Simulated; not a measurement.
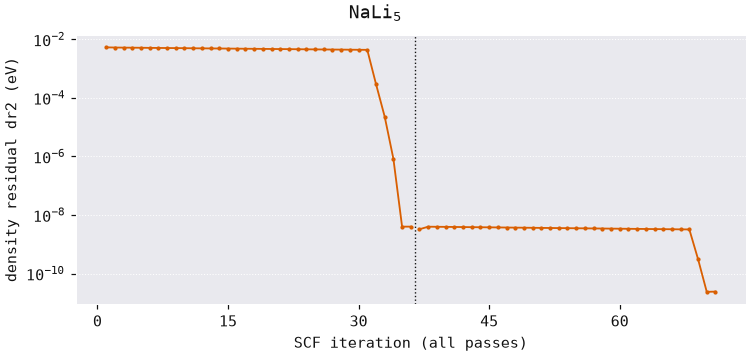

The plot shows the SCF iterations of a calculation: density residual dr2. Each stretch between dotted lines is the SCF of one geometry step of a relaxation. The starting density is a sum of atomic densities corrected by a trained network. Pass 2 re-solves the same geometry on a plane-wave basis chosen afresh for the new cell.

NaLi$_{5}$ (6 atoms in the cell), run with an electronic-structure code.

```
crystal:
  lattice:
    - [4.7234139806, 0.0, 0.0]
    - [0.0, 5.7800117512, 2.3717610454]
    - [0.0, -5.7800117512, 2.3717610454]
  atoms:
    - { symbol: Na, position: [0.0, 0.0833590875, 0.0833590875] }
    - { symbol: Li, position: [0.0, 0.4104066031, 0.7563122102] }
    - { symbol: Li, position: [0.0, 0.7563122102, 0.4104066031] }
    - { symbol: Li, position: [0.5, 0.5832815343, 0.5832815343] }
    - { symbol: Li, position: [0.5, 0.2610547217, 0.9054323756] }
    - { symbol: Li, position: [0.5, 0.9054323756, 0.2610547217] }
basis:
  ecutwfc: 420
kpoints:
  mp_grid: { grid: [8, 8, 8] }
hamiltonian:
  xc: pbe
scf:
  occupations: { method: gaussian, width: 0.1 }
  mixing: { algorithm: anderson, beta: 0.005, ndim: 1 }
  max_iter: 100
output:
  forces: true
  eigenvalues: true
  stress: true
relax:
  adjacent_minimum: "off"
  f_tol: 0.01
  max_steps: 30
  cell: { stress_tol: 0.1, fix: [volume] }
```

Launched with:
```bash
dft run input.yaml --threads 4 --pin off --max-ram 8192MiB --backend cpu --events-out ev --progress --plain --runs-dir out
```

> Was self-consistency reached?

It converged, after 71 iterations in all. There are 2 passes, of 36 and 35 iterations. In pass 1 (steps counted along the axis), the residual lingers near 5 × 10⁻³ from about step 1 to 31 before it falls again. After iteration 31 the program gave up density mixing and went on by direct minimisation of the free energy. The state reached needn't be the lowest one. The relaxation met its thresholds.

> Is anything amiss with this input?

The input holds an odd setting (mixing far too weak). The SCF closed; whether the result suffers can't be told from this run alone.

The run behind this (6 atoms in its input) took 52 s of wall time on 4 threads of Arm Neoverse V1, with a peak memory of 0.78 GiB. The host was shared, and the program was a development build.
